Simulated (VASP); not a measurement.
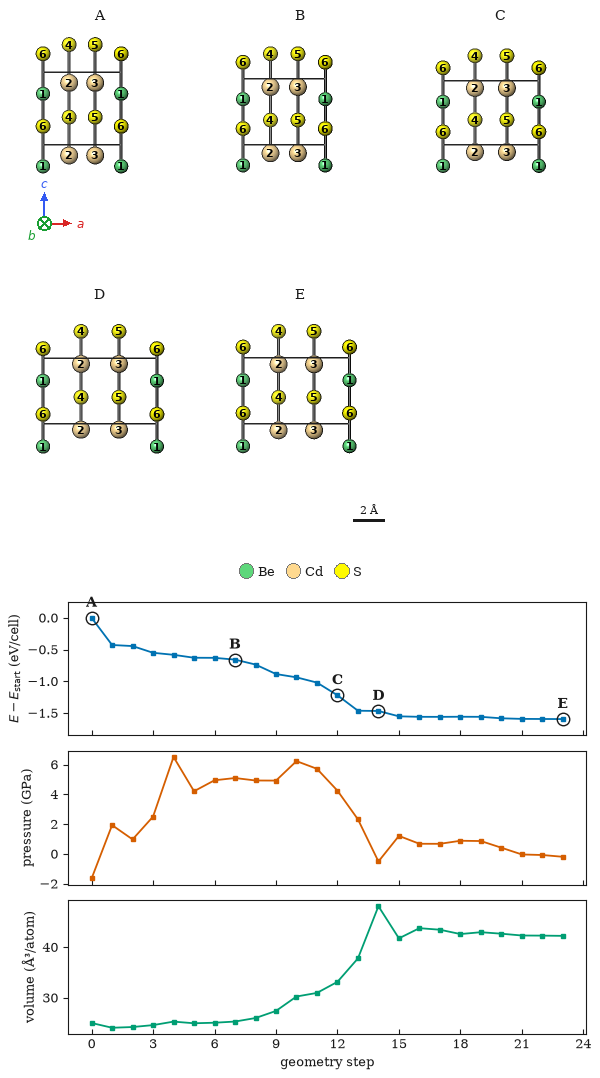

Frames of a relaxation of a crystal of BeCd2S3 (a generated structure, set up in P6mm), marked on the history of the run. Style: ball-and-stick. Shown: the cell of the calculation, along the b axis.

The run lets cell and atoms move.

The calculation used Kohn-Sham DFT of a periodic cell, PBE, VASP PAW PBE potentials, recommended in VASP.

Input file:
```
SYSTEM = BeCd2S3
ALGO = Fast
EDIFF = 1E-4
EDIFFG = -0.08
ENCUT = 520
GGA = PE
IBRION = 2
ISIF = 3
ISMEAR = 0
LASPH = .True.
LCHARG = .False.
LREAL = .False.
LWAVE = .False.
NELM = 60
NSW = 24
PREC = Normal
SIGMA = 0.15
```

Run as
```bash
cat potpaw_PBE.64/Be/POTCAR potpaw_PBE.64/Cd/POTCAR potpaw_PBE.64/S/POTCAR > POTCAR
mpirun -np 1 vasp_std > vasp.out
```

Describe the path.

The relaxation stopped without meeting its thresholds, so the last structure isn't shown to be converged. The atom that moves furthest relative to the cell is S6 (0.40 Å along −c). Largest moves by element: S 0.40 Å, Cd 0.21 Å, Be 0.19 Å. Cell: a = b 5.996 → 8.169 Å (+36.2 %), c 4.820 → 4.384 Å (−9.0 %). Volume +68.9 %. Near-neighbour distances that change, for instance: Be1–S6 2.659 → 2.203 Å, Cd2–S4 2.547 → 2.190 Å, Cd2–S4 (another image) 2.273 → 2.194 Å, Be1–S6 (another image) 2.161 → 2.181 Å. The space group stays P6mm (No. 183). After 23 geometry steps the energy has fallen by 1.595 eV per cell of the calculation. The largest force component goes from 1.9 to 0.26 eV/Å. The pressure goes from −1.65 to −0.19 GPa. The volume changes by over a tenth within one run on a fixed set of plane waves, so the end point should be relaxed again from the new cell. It ran on 1 thread of Intel(R) Xeon(R) Platinum 8259CL CPU @ 2.50GHz (Skylake/Cascade Lake), on a shared host. From step 0 to 7: Cd atoms move most (0.08 Å), volume +1.1 %, energy −0.659 eV per cell of the calculation. From step 7 to 12: S6 moves most (0.19 Å), volume +31.0 %, energy −0.562 eV per cell of the calculation. From step 12 to 14: S6 moves most (0.26 Å), volume +45.1 %, energy −0.247 eV per cell of the calculation. From step 14 to 23: S6 moves most (0.09 Å), volume −12.2 %, energy −0.127 eV per cell of the calculation.

```json
{"step": "0", "E − E(0), meV/atom": "0.00", "largest force component, eV/Å": "1.8993", "pressure, GPa": "-1.65", "volume, Å³/atom": "25.008"}
{"step": "1", "E − E(0), meV/atom": "-71.42", "largest force component, eV/Å": "1.0000", "pressure, GPa": "1.93", "volume, Å³/atom": "24.066"}
{"step": "2", "E − E(0), meV/atom": "-74.22", "largest force component, eV/Å": "0.4336", "pressure, GPa": "0.97", "volume, Å³/atom": "24.210"}
{"step": "3", "E − E(0), meV/atom": "-91.88", "largest force component, eV/Å": "0.6329", "pressure, GPa": "2.50", "volume, Å³/atom": "24.587"}
{"step": "4", "E − E(0), meV/atom": "-97.18", "largest force component, eV/Å": "1.3510", "pressure, GPa": "6.51", "volume, Å³/atom": "25.279"}
{"step": "5", "E − E(0), meV/atom": "-104.92", "largest force component, eV/Å": "0.9803", "pressure, GPa": "4.21", "volume, Å³/atom": "24.953"}
{"step": "6", "E − E(0), meV/atom": "-105.12", "largest force component, eV/Å": "1.0531", "pressure, GPa": "4.94", "volume, Å³/atom": "25.061"}
{"step": "7", "E − E(0), meV/atom": "-109.86", "largest force component, eV/Å": "1.0564", "pressure, GPa": "5.09", "volume, Å³/atom": "25.291"}
{"step": "8", "E − E(0), meV/atom": "-122.72", "largest force component, eV/Å": "1.1333", "pressure, GPa": "4.93", "volume, Å³/atom": "25.987"}
{"step": "9", "E − E(0), meV/atom": "-147.68", "largest force component, eV/Å": "1.2640", "pressure, GPa": "4.92", "volume, Å³/atom": "27.391"}
{"step": "10", "E − E(0), meV/atom": "-156.32", "largest force component, eV/Å": "1.3956", "pressure, GPa": "6.23", "volume, Å³/atom": "30.240"}
{"step": "11", "E − E(0), meV/atom": "-170.12", "largest force component, eV/Å": "1.2687", "pressure, GPa": "5.71", "volume, Å³/atom": "30.952"}
{"step": "12", "E − E(0), meV/atom": "-203.45", "largest force component, eV/Å": "0.9054", "pressure, GPa": "4.24", "volume, Å³/atom": "33.142"}
{"step": "13", "E − E(0), meV/atom": "-244.01", "largest force component, eV/Å": "0.4199", "pressure, GPa": "2.32", "volume, Å³/atom": "37.776"}
{"step": "14", "E − E(0), meV/atom": "-244.64", "largest force component, eV/Å": "0.8894", "pressure, GPa": "-0.51", "volume, Å³/atom": "48.082"}
{"step": "15", "E − E(0), meV/atom": "-258.71", "largest force component, eV/Å": "0.3364", "pressure, GPa": "1.21", "volume, Å³/atom": "41.735"}
{"step": "16", "E − E(0), meV/atom": "-259.99", "largest force component, eV/Å": "0.5281", "pressure, GPa": "0.68", "volume, Å³/atom": "43.747"}
{"step": "17", "E − E(0), meV/atom": "-260.09", "largest force component, eV/Å": "0.4994", "pressure, GPa": "0.68", "volume, Å³/atom": "43.440"}
{"step": "18", "E − E(0), meV/atom": "-259.78", "largest force component, eV/Å": "0.4205", "pressure, GPa": "0.88", "volume, Å³/atom": "42.583"}
{"step": "19", "E − E(0), meV/atom": "-260.01", "largest force component, eV/Å": "0.4570", "pressure, GPa": "0.86", "volume, Å³/atom": "42.949"}
{"step": "20", "E − E(0), meV/atom": "-263.88", "largest force component, eV/Å": "0.2419", "pressure, GPa": "0.41", "volume, Å³/atom": "42.654"}
{"step": "21", "E − E(0), meV/atom": "-265.43", "largest force component, eV/Å": "0.2553", "pressure, GPa": "-0.04", "volume, Å³/atom": "42.297"}
{"step": "22", "E − E(0), meV/atom": "-265.67", "largest force component, eV/Å": "0.2487", "pressure, GPa": "-0.07", "volume, Å³/atom": "42.274"}
{"step": "23", "E − E(0), meV/atom": "-265.88", "largest force component, eV/Å": "0.2586", "pressure, GPa": "-0.19", "volume, Å³/atom": "42.227"}
```

Limits of the set-up: layers or molecules are held without a dispersion correction, so their spacing is unreliable.

Time and hardware: the PBE cell relaxation behind this (6 atoms in its input) lasted 4.5 min of wall time on one MPI rank of Intel Xeon Platinum 8259CL (Skylake/Cascade Lake). The machine was shared, so the time is rough.
